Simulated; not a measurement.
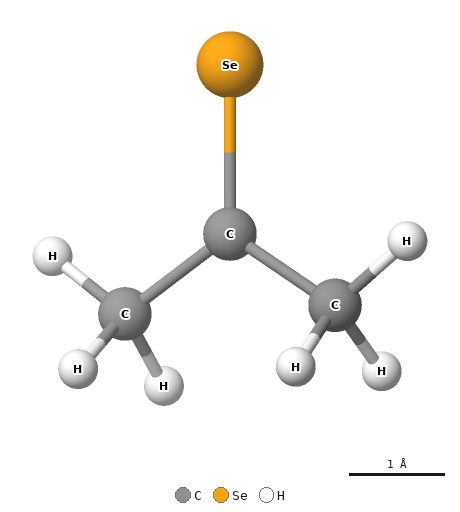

C3H6Se, before the relaxation. The picture is a ball-and-stick view, seen at a tilt.

The start comes from PBE-D4/def2-SVP.

Theory: RKS PBE0-D4/def2-TZVP.

Input
```yaml
crystal:
  periodic: [false, false, false]
  atoms:
    - {symbol: C, position_ang: [-0.207988, 1.145146, -0.534608]}
    - {symbol: C, position_ang: [-0.387463, -0.328756, -0.313354]}
    - {symbol: C, position_ang: [0.485655, -0.941471, 0.742950]}
    - {symbol: Se, position_ang: [-1.565109, -1.293007, -1.248965]}
    - {symbol: H, position_ang: [-0.902944, 1.541203, -1.295925]}
    - {symbol: H, position_ang: [-0.350658, 1.700759, 0.419488]}
    - {symbol: H, position_ang: [0.837949, 1.357783, -0.852274]}
    - {symbol: H, position_ang: [0.283737, -0.464092, 1.728522]}
    - {symbol: H, position_ang: [0.331648, -2.031298, 0.832192]}
    - {symbol: H, position_ang: [1.558172, -0.737568, 0.524973]}
basis:
  gaussian: {orbitals: def2-TZVP}
hamiltonian: {xc: pbe0, dispersion: d4}
relax: {f_tol: 0.005, max_steps: 150}
```

Launched with:
```bash
dft run in.yaml --threads 4 --pin off --events-out ev --progress --plain --max-ram 10444MiB
```

> Where does the relaxation end?

Over 9 accepted moves (10 points after the start) the energy falls by 0.042 eV. The largest force component goes from 0.56 to 0.0047 eV/Å. The line search rejected the trial step at point 4 of the run, counted from 0. The forces were under the threshold at step 5 (counted from 0), but the run went on from there. The largest move after the best rigid fit is that of H8, 0.057 Å. By element the largest moves are H 0.057 Å, Se 0.024 Å, C 0.014 Å. Some distances before and after: C2–Se4 1.787 → 1.765 Å, C1–H5 1.104 → 1.087 Å, C1–H6 1.113 → 1.097 Å, C1–C2 1.501 → 1.489 Å. Cost: 42 s on 4 threads of Arm Neoverse V1, on a shared host.

Final geometry:

```xyz
10

C    -0.2079    1.1354   -0.5243
C    -0.3857   -0.3276   -0.3125
C     0.4858   -0.9315    0.7329
Se   -1.5491   -1.2805   -1.2370
H    -0.8696    1.5216   -1.2960
H    -0.3904    1.6726    0.4142
H     0.8327    1.3480   -0.7978
H     0.3151   -0.4318    1.6942
H     0.3123   -1.9991    0.8451
H     1.5399   -0.7584    0.4842
```

After the run, drawn alike:

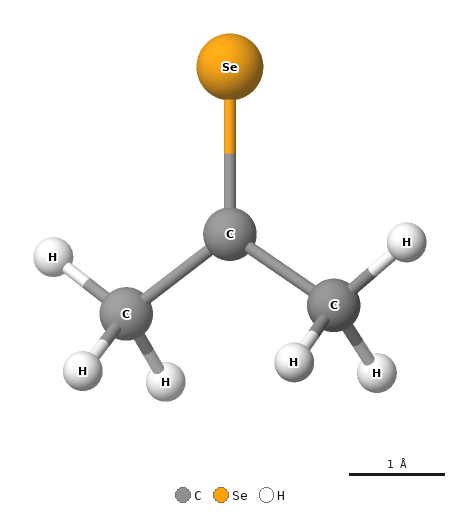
